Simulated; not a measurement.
# C₄H₄F₂: geometry relaxation

C₄H₄F₂, computed with HF/3-21G, RHF.

Figures and captions count atoms from 1; the log counts them from 0 in places.

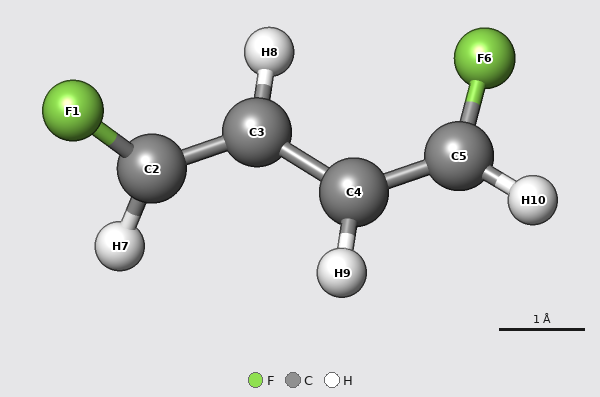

**Figure 1.** The starting structure (ball-and-stick view, seen at a tilt; atoms are numbered from 1 in the order of the input).

Key numbers:

| quantity | value |
| --- | --- |
| outcome | converged |
| total energy | −350.698946 hartree |
| basis functions | 62 |
| largest force | 0.006 eV/Å |
| SCF solution under orbital rotations | stable |
| dipole moment | 3.20 D |
| hardware | 1 thread of Arm Neoverse N1, 98 GiB of memory available, shared host |
| wall time | 17 s |
| peak memory | 0.12 GiB |

Input:
```yaml
crystal:
  periodic: [false, false, false]
  atoms:
    - {symbol: F, position_ang: [2.614420, 0.580762, 1.025831]}
    - {symbol: C, position_ang: [1.434900, -0.040700, 1.126000]}
    - {symbol: C, position_ang: [0.352300, 0.391600, 0.491200]}
    - {symbol: C, position_ang: [-0.387200, -0.379400, -0.478600]}
    - {symbol: C, position_ang: [-1.469900, 0.052700, -1.113300]}
    - {symbol: F, position_ang: [-1.980000, 1.270500, -0.902300]}
    - {symbol: H, position_ang: [1.478319, -0.910406, 1.769336]}
    - {symbol: H, position_ang: [0.016000, 1.393000, 0.730000]}
    - {symbol: H, position_ang: [-0.050800, -1.380800, -0.717500]}
    - {symbol: H, position_ang: [-2.035800, -0.512500, -1.842800]}
basis:
  gaussian: {orbitals: 3-21G.json}
magnetization: {spin_polarized: false}
hamiltonian: {xc: hf}
relax: {}
```

Command:
```bash
dft run in.yaml --threads 1 --pin off --max-ram 2610MiB --events-out events.jsonl --progress --plain --runs-dir runs
```

What the program printed:
```
The last accepted step is kept in runs//last_step.txt (removed where the run ends without a failure and the disk answers)
Functional definition: HF
  name "HF"
  exchange = exact_x
  correlation = 0
835 factors; integrals over basis functions are off by at most 4.4e-4 eV
mean field evaluation 1: about -9537.8760 eV, gradient 3.0e1 eV
mean field evaluation 2: about -9538.2270 eV, gradient 3.1e1 eV
mean field evaluation 4: about -9540.7410 eV, gradient 3.2e0 eV
mean field evaluation 8: about -9540.8024 eV, gradient 2.1e-1 eV
mean field -9540.80282689 eV, -350.6180369000 hartree, gradient 3.2e-5 eV, S^2 0.000000; 0 other end points of the search recorded, 0 dependent functions left out
the calculation of the forces begins
reference -9540.80282689 eV, -350.6180369000 hartree; 23, 23 occupied and 39, 39 virtual orbitals, 835 factors
relax step   1: F+E_penalty+E_count = -9540.80282689 eV  Δ(F+E_penalty+E_count) = +0.000e0 eV  max|allowed force component| = 1.917e0 eV/Å  Δτ_max = 0.0000 Å  (37 SCF iters, accepted)
these checks for a lower state are left out or cut short: starts, cluster_reference, orbital_swaps, neighbouring_geometries, increment
835 factors; integrals over basis functions are off by at most 4.5e-4 eV
mean field evaluation 16: about -9541.8889 eV, gradient 5.2e-3 eV
mean field -9541.88888233 eV, -350.6579487011 hartree, gradient 9.8e-6 eV, S^2 0.000000; 0 other end points of the search recorded, 0 dependent functions left out
the calculation of the forces begins
reference -9541.88888233 eV, -350.6579487011 hartree; 23, 23 occupied and 39, 39 virtual orbitals, 835 factors
relax step   2: F+E_penalty+E_count = -9541.88888233 eV  Δ(F+E_penalty+E_count) = -1.086e0 eV  max|allowed force component| = 1.292e0 eV/Å  Δτ_max = 0.1987 Å  (37 SCF iters, accepted)
these checks for a lower state are left out or cut short: starts, cluster_reference, orbital_swaps, neighbouring_geometries, increment
835 factors; integrals over basis functions are off by at most 4.7e-4 eV
mean field -9542.45899887 eV, -350.6789000973 hartree, gradient 1.0e-5 eV, S^2 0.000000; 0 other end points of the search recorded, 0 dependent functions left out
the calculation of the forces begins
reference -9542.45899887 eV, -350.6789000973 hartree; 23, 23 occupied and 39, 39 virtual orbitals, 835 factors
relax step   3: F+E_penalty+E_count = -9542.45899887 eV  Δ(F+E_penalty+E_count) = -5.701e-1 eV  max|allowed force component| = 1.149e0 eV/Å  Δτ_max = 0.1950 Å  (37 SCF iters, accepted)
these checks for a lower state are left out or cut short: starts, cluster_reference, orbital_swaps, neighbouring_geometries, increment
835 factors; integrals over basis functions are off by at most 4.7e-4 eV
mean field evaluation 32: about -9542.3955 eV, gradient 4.1e-1 eV
mean field -9542.79775824 eV, -350.6913492746 hartree, gradient 1.1e-5 eV, S^2 0.000000; 0 other end points of the search recorded, 0 dependent functions left out
the calculation of the forces begins
reference -9542.79775824 eV, -350.6913492746 hartree; 23, 23 occupied and 39, 39 virtual orbitals, 835 factors
relax step   4: F+E_penalty+E_count = -9542.79775824 eV  Δ(F+E_penalty+E_count) = -3.388e-1 eV  max|allowed force component| = 7.224e-1 eV/Å  Δτ_max = 0.1999 Å  (37 SCF iters, accepted)
these checks for a lower state are left out or cut short: starts, cluster_reference, orbital_swaps, neighbouring_geometries, increment
835 factors; integrals over basis functions are off by at most 4.8e-4 eV
mean field -9542.97689145 eV, -350.6979322986 hartree, gradient 1.1e-5 eV, S^2 0.000000; 0 other end points of the search recorded, 0 dependent functions left out
the calculation of the forces begins
reference -9542.97689145 eV, -350.6979322986 hartree; 23, 23 occupied and 39, 39 virtual orbitals, 835 factors
relax step   5: F+E_penalty+E_count = -9542.97689145 eV  Δ(F+E_penalty+E_count) = -1.791e-1 eV  max|allowed force component| = 3.755e-1 eV/Å  Δτ_max = 0.2000 Å  (37 SCF iters, accepted)
these checks for a lower state are left out or cut short: starts, cluster_reference, orbital_swaps, neighbouring_geometries, increment
835 factors; integrals over basis functions are off by at most 4.7e-4 eV
mean field -9542.99941694 eV, -350.6987600950 hartree, gradient 1.1e-5 eV, S^2 0.000000; 0 other end points of the search recorded, 0 dependent functions left out
the calculation of the forces begins
reference -9542.99941694 eV, -350.6987600950 hartree; 23, 23 occupied and 39, 39 virtual orbitals, 835 factors
relax step   6: F+E_penalty+E_count = -9542.99941694 eV  Δ(F+E_penalty+E_count) = -2.253e-2 eV  max|allowed force component| = 1.789e-1 eV/Å  Δτ_max = 0.0956 Å  (37 SCF iters, accepted)
these checks for a lower state are left out or cut short: starts, cluster_reference, orbital_swaps, neighbouring_geometries, increment
835 factors; integrals over basis functions are off by at most 4.7e-4 eV
mean field evaluation 64: about -9543.0028 eV, gradient 2.1e-4 eV
mean field -9543.00281395 eV, -350.6988849329 hartree, gradient 1.2e-5 eV, S^2 0.000000; 0 other end points of the search recorded, 0 dependent functions left out
the calculation of the forces begins
reference -9543.00281395 eV, -350.6988849329 hartree; 23, 23 occupied and 39, 39 virtual orbitals, 835 factors
relax step   7: F+E_penalty+E_count = -9543.00281395 eV  Δ(F+E_penalty+E_count) = -3.397e-3 eV  max|allowed force component| = 1.093e-1 eV/Å  Δτ_max = 0.0231 Å  (37 SCF iters, accepted)
these checks for a lower state are left out or cut short: starts, cluster_reference, orbital_swaps, neighbouring_geometries, increment
835 factors; integrals over basis functions are off by at most 4.7e-4 eV
mean field -9543.00430304 eV, -350.6989396562 hartree, gradient 1.2e-5 eV, S^2 0.000000; 0 other end points of the search recorded, 0 dependent functions left out
the calculation of the forces begins
reference -9543.00430304 eV, -350.6989396562 hartree; 23, 23 occupied and 39, 39 virtual orbitals, 835 factors
relax step   8: F+E_penalty+E_count = -9543.00430304 eV  Δ(F+E_penalty+E_count) = -1.489e-3 eV  max|allowed force component| = 6.315e-2 eV/Å  Δτ_max = 0.0191 Å  (38 SCF iters, accepted)
these checks for a lower state are left out or cut short: starts, cluster_reference, orbital_swaps, neighbouring_geometries, increment
835 factors; integrals over basis functions are off by at most 4.7e-4 eV
mean field -9543.00443037 eV, -350.6989443353 hartree, gradient 1.2e-5 eV, S^2 0.000000; 0 other end points of the search recorded, 0 dependent functions left out
the calculation of the forces begins
reference -9543.00443037 eV, -350.6989443353 hartree; 23, 23 occupied and 39, 39 virtual orbitals, 835 factors
relax step   9: F+E_penalty+E_count = -9543.00443037 eV  Δ(F+E_penalty+E_count) = -1.273e-4 eV  max|allowed force component| = 3.338e-2 eV/Å  Δτ_max = 0.0051 Å  (38 SCF iters, accepted)
these checks for a lower state are left out or cut short: starts, cluster_reference, orbital_swaps, neighbouring_geometries, increment
835 factors; integrals over basis functions are off by at most 4.7e-4 eV
mean field -9543.00448588 eV, -350.6989463755 hartree, gradient 1.2e-5 eV, S^2 0.000000; 0 other end points of the search recorded, 0 dependent functions left out
the calculation of the forces begins
reference -9543.00448588 eV, -350.6989463755 hartree; 23, 23 occupied and 39, 39 virtual orbitals, 835 factors
relax step  10: F+E_penalty+E_count = -9543.00448588 eV  Δ(F+E_penalty+E_count) = -5.552e-5 eV  max|allowed force component| = 5.045e-3 eV/Å  Δτ_max = 0.0017 Å  (38 SCF iters, accepted)
835 factors; integrals over basis functions are off by at most 4.7e-4 eV
mean field evaluation 96: about -9543.0011 eV, gradient 1.2e0 eV
```

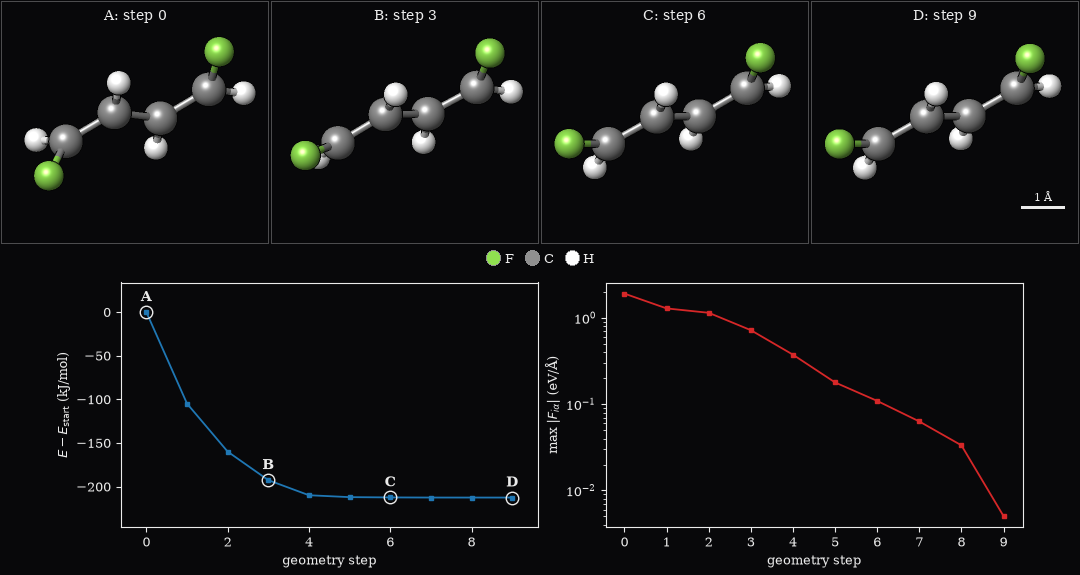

**Figure 2.** Frames of the relaxation (ball-and-stick view, seen at a tilt) above the curves, on which the letters mark them (the first geometry is step 0 here and step 1 in the log).

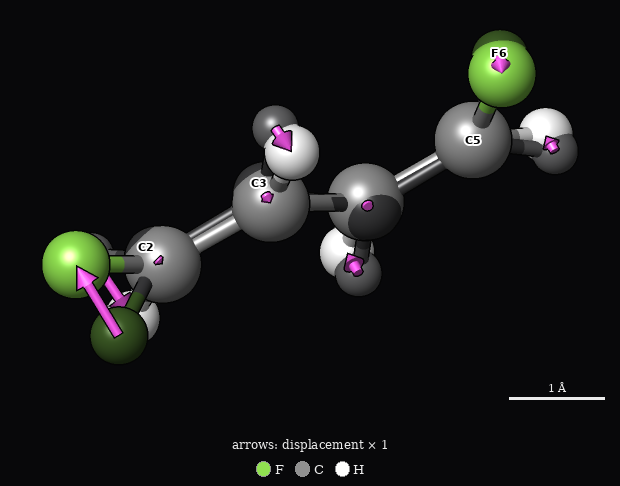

**Figure 3.** Start (faint) and end (solid) with the displacements as pink arrows, at true length (ball-and-stick view, seen at a tilt). The two geometries are laid on each other by the best rigid fit. Over 9 geometry steps the energy falls by 212.4 kJ/mol. Largest force component: 1.9 eV/Å at the start, 0.005 eV/Å at the end. The atom that moves furthest after the best rigid fit is F1 (0.88 Å). Largest moves by element: F 0.88 Å, H 0.79 Å, C 0.12 Å. Among the contacts that change: C5–F6 1.337 → 1.365 Å, F1–C2 1.337 → 1.362 Å, C2–C3 1.327 → 1.309 Å, C3–C4 1.443 → 1.458 Å. Among the angles that change: C2–C3–H8 116.7° → 119.6°, C3–C4–C5 124.4° → 122.4°. (Atoms are counted from 1 in the order of the input.)

```
mean field -9543.00448588 eV, -350.6989463755 hartree, gradient 1.2e-5 eV, S^2 0.000000; 1 other end points of the search recorded, 0 dependent functions left out
the calculation of the forces begins
reference -9543.00448588 eV, -350.6989463755 hartree; 23, 23 occupied and 39, 39 virtual orbitals, 835 factors
Total energy: -9543.00448588 eV, -350.6989463755 hartree
Atom 0 at     2.260177     0.780260     1.778243 Å, force    -0.001679     0.003049    -0.001394 eV/Å
Atom 1 at     1.459495    -0.039425     1.042585 Å, force     0.002445    -0.003535    -0.001021 eV/Å
Atom 2 at     0.423908     0.417880     0.384535 Å, force    -0.005045    -0.002139    -0.001767 eV/Å
Atom 3 at    -0.448323    -0.438826    -0.409166 Å, force    -0.000839    -0.004036     0.000794 eV/Å
Atom 4 at    -1.486701     0.026272    -1.057946 Å, force     0.000923     0.003430    -0.003767 eV/Å
Atom 5 at    -1.805402     1.353101    -1.021740 Å, force    -0.001345     0.000407    -0.000818 eV/Å
Atom 6 at     1.775498    -1.059604     1.073319 Å, force     0.001036     0.000855     0.000306 eV/Å
Atom 7 at     0.192921     1.462655     0.420293 Å, force     0.003372     0.000356     0.004297 eV/Å
Atom 8 at    -0.240310    -1.488785    -0.469519 Å, force     0.001628     0.000971     0.002853 eV/Å
Atom 9 at    -2.159024    -0.548772    -1.652737 Å, force    -0.000495     0.000641     0.000516 eV/Å
Dipole moment:    -0.149929    -0.606753    -0.227871 e Å
```

Trajectory as extended XYZ (Å, eV, eV/Å), 10 frames, from step=1 to step=10:
```
10
Properties=species:S:1:pos:R:3:forces:R:3 step=1 energy=-9540.80283
F     2.6144    0.5808    1.0258    0.7062   1.6683   1.7469
C     1.4349   -0.0407    1.1260   -0.5251  -1.8434  -0.0965
C     0.3523    0.3916    0.4912   -0.5660   1.0104   0.2237
C    -0.3872   -0.3794   -0.4786   -1.9169  -1.1801   0.8178
C    -1.4699    0.0527   -1.1133    0.7451  -1.5230  -0.1970
F    -1.9800    1.2705   -0.9023   -0.4596   1.2131   0.3576
H     1.4783   -0.9104    1.7693    0.5596  -0.5809  -1.4674
H     0.0160    1.3930    0.7300    0.9379   0.5567  -1.7397
H    -0.0508   -1.3808   -0.7175   -0.0389   0.4149   0.0905
H    -2.0358   -0.5125   -1.8428    0.5577   0.2641   0.2642
10
Properties=species:S:1:pos:R:3:forces:R:3 step=2 energy=-9541.88888
F     2.5798    0.6898    1.1883   -0.7688   0.2291   1.1243
C     1.4407   -0.0727    1.0981   -0.5678   0.1852  -0.0997
C     0.3389    0.3883    0.4959    0.8673   0.7017   0.6840
C    -0.4724   -0.4308   -0.3867   -0.5482  -0.1598  -0.4674
C    -1.4836    0.0402   -1.0951    0.1316  -0.8047   0.4677
F    -1.9845    1.2811   -0.8916   -0.0810   0.4162   0.1217
H     1.5210   -1.0012    1.6457    0.4444  -0.1905  -1.2915
H     0.1121    1.4576    0.5886    0.6587  -0.6118  -1.1062
H    -0.0673   -1.3829   -0.7022   -0.3792   0.0995   0.4748
H    -2.0125   -0.5046   -1.8530    0.2430   0.1350   0.0922
10
Properties=species:S:1:pos:R:3:forces:R:3 step=3 energy=-9542.45900
F     2.5202    0.7621    1.3592   -1.1492  -0.4970   0.6489
C     1.4349   -0.0634    1.1006   -0.0787   0.1453  -0.0556
C     0.3558    0.4021    0.4786    0.8764   0.5692   0.3507
C    -0.4810   -0.4341   -0.3745   -0.2615  -0.1765  -0.2516
C    -1.5026    0.0256   -1.0650    0.2363  -0.1455   0.1954
F    -1.9748    1.2909   -0.8889    0.0220   0.0488   0.0569
H     1.5660   -1.0798    1.4807    0.2884   0.6958  -0.9429
H     0.1789    1.4830    0.4780    0.3893  -0.7860  -0.5126
H    -0.1149   -1.4150   -0.6410   -0.2759   0.1521   0.3555
H    -2.0103   -0.5067   -1.8398   -0.0471  -0.0062   0.1553
10
Properties=species:S:1:pos:R:3:forces:R:3 step=4 energy=-9542.79776
F     2.4235    0.7743    1.5337   -0.5256  -0.2122   0.2827
C     1.4369   -0.0592    1.0656    0.7224  -0.2156   0.7088
C     0.3913    0.4148    0.4421   -0.0714   0.4868  -0.1366
C    -0.4685   -0.4212   -0.3697   -0.2506  -0.2411  -0.4640
C    -1.4962    0.0274   -1.0479   -0.1480  -0.0197  -0.1074
F    -1.9427    1.3115   -0.9414    0.1192  -0.0017   0.1109
H     1.6297   -1.0938    1.3265    0.0336   0.4961  -0.6502
H     0.2082    1.4796    0.4375    0.2384  -0.3099  -0.2318
H    -0.1633   -1.4281   -0.5917   -0.0839   0.0063   0.3289
H    -2.0465   -0.5405   -1.7670   -0.0340   0.0109   0.1588
10
Properties=species:S:1:pos:R:3:forces:R:3 step=5 energy=-9542.97689
F     2.3211    0.7723    1.7055   -0.1027  -0.1196   0.0936
C     1.4508   -0.0532    1.0539   -0.0024   0.2859   0.0689
C     0.4186    0.4306    0.4055   -0.0087  -0.3755  -0.1098
C    -0.4595   -0.4198   -0.3951    0.1758   0.2574   0.0477
C    -1.4937    0.0259   -1.0592    0.0225   0.0793   0.1660
F    -1.8861    1.3279   -0.9911    0.0475   0.1160  -0.0190
H     1.7121   -1.0854    1.1498    0.0281   0.0420  -0.1318
H     0.2269    1.4805    0.4175    0.0046   0.1295  -0.0311
H    -0.2149   -1.4505   -0.5036    0.0599  -0.3047   0.0428
H    -2.1032   -0.5636   -1.6953   -0.2246  -0.1102  -0.1273
10
Properties=species:S:1:pos:R:3:forces:R:3 step=6 energy=-9542.99942
F     2.2660    0.7643    1.7832   -0.0448  -0.0111  -0.0446
C     1.4543   -0.0454    1.0456    0.0686   0.0422   0.0274
C     0.4235    0.4257    0.3876    0.1789   0.1173   0.0743
C    -0.4494   -0.4258   -0.4030   -0.1566   0.0090  -0.1595
C    -1.4975    0.0246   -1.0494    0.1554  -0.0156  -0.0886
F    -1.8326    1.3469   -1.0414    0.0111  -0.0033   0.1096
H     1.7665   -1.0678    1.0738   -0.0629   0.0213   0.0001
H     0.2188    1.4787    0.4191   -0.0646  -0.1053   0.0073
H    -0.2241   -1.4708   -0.4808   -0.0437  -0.0308   0.0665
H    -2.1532   -0.5656   -1.6468   -0.0414  -0.0236   0.0075
10
Properties=species:S:1:pos:R:3:forces:R:3 step=7 energy=-9543.00281
F     2.2572    0.7713    1.7893   -0.0243  -0.0254  -0.0535
C     1.4581   -0.0420    1.0425    0.0066   0.0175   0.0542
C     0.4306    0.4242    0.3768    0.0670   0.0295   0.0602
C    -0.4426   -0.4296   -0.4160   -0.0053  -0.0575  -0.0403
C    -1.4865    0.0272   -1.0617   -0.1093  -0.0440   0.0632
F    -1.8281    1.3479   -1.0187    0.0560  -0.0050  -0.0262
H     1.7649   -1.0654    1.0791   -0.0051   0.0244  -0.0131
H     0.2130    1.4726    0.4138   -0.0316  -0.0310  -0.0182
H    -0.2329   -1.4807   -0.4742    0.0028   0.0493  -0.0140
H    -2.1613   -0.5607   -1.6430    0.0433   0.0423  -0.0123
10
Properties=species:S:1:pos:R:3:forces:R:3 step=8 energy=-9543.00430
F     2.2611    0.7783    1.7797   -0.0053   0.0039   0.0034
C     1.4589   -0.0403    1.0445    0.0114   0.0089  -0.0131
C     0.4258    0.4189    0.3838   -0.0364   0.0025  -0.0245
C    -0.4468   -0.4380   -0.4112   -0.0425   0.0631  -0.0020
C    -1.4881    0.0263   -1.0580    0.0528  -0.0084   0.0287
F    -1.8110    1.3526   -1.0223    0.0223  -0.0225   0.0132
H     1.7734   -1.0608    1.0761   -0.0029  -0.0045   0.0017
H     0.1961    1.4646    0.4177    0.0107  -0.0230   0.0060
H    -0.2363   -1.4873   -0.4717   -0.0085  -0.0083  -0.0055
H    -2.1608   -0.5497   -1.6508   -0.0016  -0.0117  -0.0079
10
Properties=species:S:1:pos:R:3:forces:R:3 step=9 energy=-9543.00443
F     2.2611    0.7794    1.7787   -0.0117   0.0026  -0.0123
C     1.4594   -0.0392    1.0426   -0.0016  -0.0014   0.0027
C     0.4238    0.4184    0.3843    0.0134   0.0046   0.0140
C    -0.4485   -0.4382   -0.4086    0.0113  -0.0334  -0.0094
C    -1.4866    0.0261   -1.0578   -0.0131   0.0057  -0.0059
F    -1.8063    1.3523   -1.0204   -0.0089   0.0164  -0.0075
H     1.7746   -1.0597    1.0738   -0.0014   0.0012  -0.0017
H     0.1934    1.4634    0.4189    0.0045  -0.0030   0.0080
H    -0.2408   -1.4882   -0.4703    0.0082   0.0037   0.0094
H    -2.1580   -0.5495   -1.6533   -0.0008   0.0037   0.0027
10
Properties=species:S:1:pos:R:3:forces:R:3 step=10 energy=-9543.00449
F     2.2602    0.7803    1.7782   -0.0017   0.0030  -0.0014
C     1.4595   -0.0394    1.0426    0.0024  -0.0035  -0.0010
C     0.4239    0.4179    0.3845   -0.0050  -0.0021  -0.0018
C    -0.4483   -0.4388   -0.4092   -0.0008  -0.0040   0.0008
C    -1.4867    0.0263   -1.0579    0.0009   0.0034  -0.0038
F    -1.8054    1.3531   -1.0217   -0.0013   0.0004  -0.0008
H     1.7755   -1.0596    1.0733    0.0010   0.0009   0.0003
H     0.1929    1.4627    0.4203    0.0034   0.0004   0.0043
H    -0.2403   -1.4888   -0.4695    0.0016   0.0010   0.0029
H    -2.1590   -0.5488   -1.6527   -0.0005   0.0006   0.0005
```
